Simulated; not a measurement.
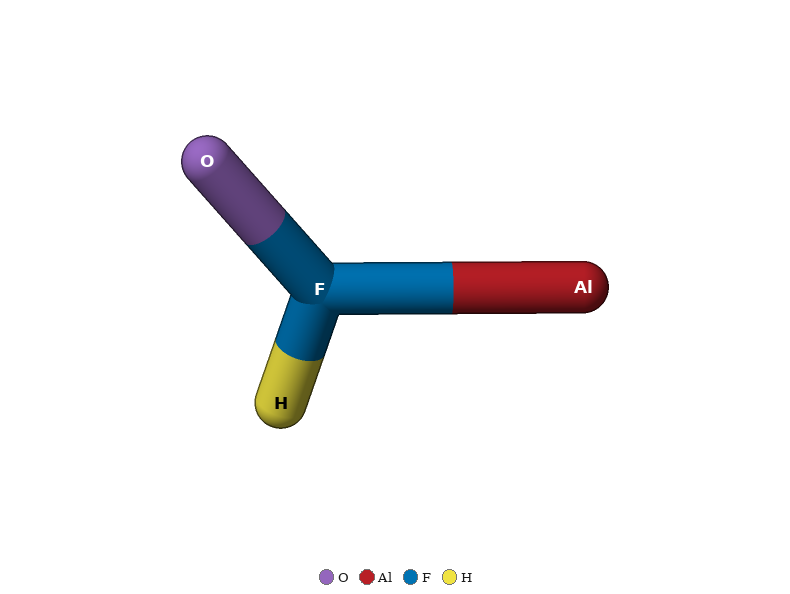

Starting geometry of the run.

Input file:

```yaml
crystal:
  periodic: [false, false, false]
  atoms:
    - {symbol: O, position_ang: [-0.114487, -0.837675, 1.068786]}
    - {symbol: Al, position_ang: [-1.029159, 0.094958, -1.255326]}
    - {symbol: F, position_ang: [0.005232, -0.057067, 0.086993]}
    - {symbol: H, position_ang: [0.661769, 0.553586, -0.068448]}
basis:
  gaussian: {orbitals: def2-SVPD}
total_charge: -1
hamiltonian: {xc: pbe, dispersion: d4}
relax: {f_tol: 0.03, max_steps: 250}
```

Command:

```sh
dft run in.yaml --threads 2 --pin off --events-out ev --progress --plain --max-ram 4352MiB
```

Output (its end):

```
mean field -11365.45151249 eV, -417.6726393043 hartree, gradient 1.0e-5 eV, S^2 0.000000; 1 other end points of the search recorded, 0 dependent functions left out
the calculation of the forces begins
reference -11365.45155288 eV, -417.6726407885 hartree; 16, 16 occupied and 62, 62 virtual orbitals, 663 factors
Total energy: -11365.50919868 eV, -417.6747592327 hartree
Atom 0 at    -2.011037    -1.858270     0.458383 Å, force     0.009180     0.011255    -0.005259 eV/Å
Atom 1 at    -0.823034    -0.724273     0.136911 Å, force    -0.013562    -0.019431     0.010274 eV/Å
Atom 2 at     1.531168     1.503702    -0.474697 Å, force    -0.011097    -0.015816     0.007343 eV/Å
Atom 3 at     0.826257     0.832643    -0.288592 Å, force     0.015479     0.023991    -0.012358 eV/Å
Dipole moment:     0.505772     0.481954    -0.135878 e Å
```

Timing: the run behind this (4 atoms in its input) took 19 s (wall time) on 2 threads of Intel Xeon 6975P-C. The host was shared with other jobs. The program was a development build.
